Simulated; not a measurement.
# 2H-WSTe 3 layers, 2H (AA'): how its atoms lie

2H-WSTe 3 layers, 2H (AA'); a = 3.325 Å in the plane. The picture shows the structure after relaxing cell and atoms with PBE with D3(BJ) dispersion.

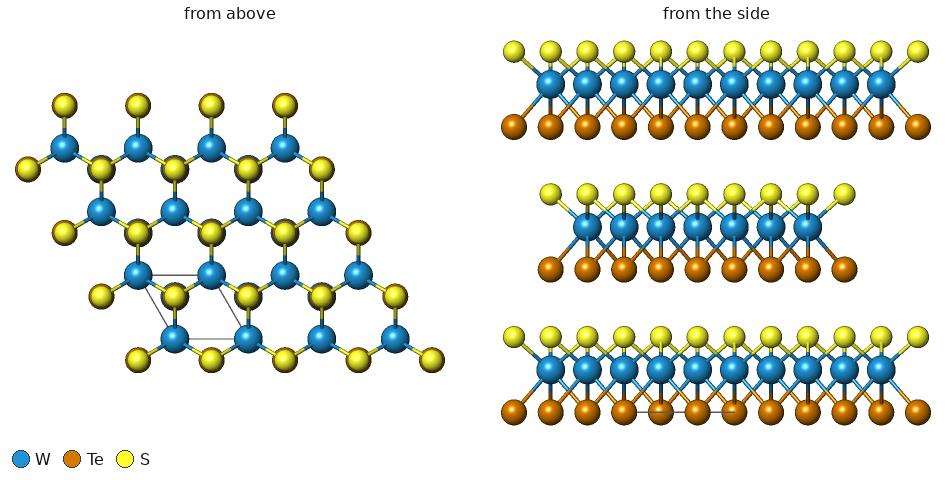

Three layers lie on one another. The gap between them, from the highest nuclei of one to the lowest of the next, measures 3.05 Å, and no bonds cross it. The closest atoms on its two sides are 3.61 Å apart. Around each W lie three Te and three S, at the corners of a distorted trigonal prism, 2.42–2.72 Å away. Seen from above, the lower neighbours of W hide right under the upper ones, as in any trigonal prism that stands upright.

Measured cost: 3.4 min on 4 threads of Arm Neoverse V2, shared host (cell relaxation, PBE-D3(BJ), TeWS, 9 atoms, k-mesh 12×12×1, cutoff 420 eV).
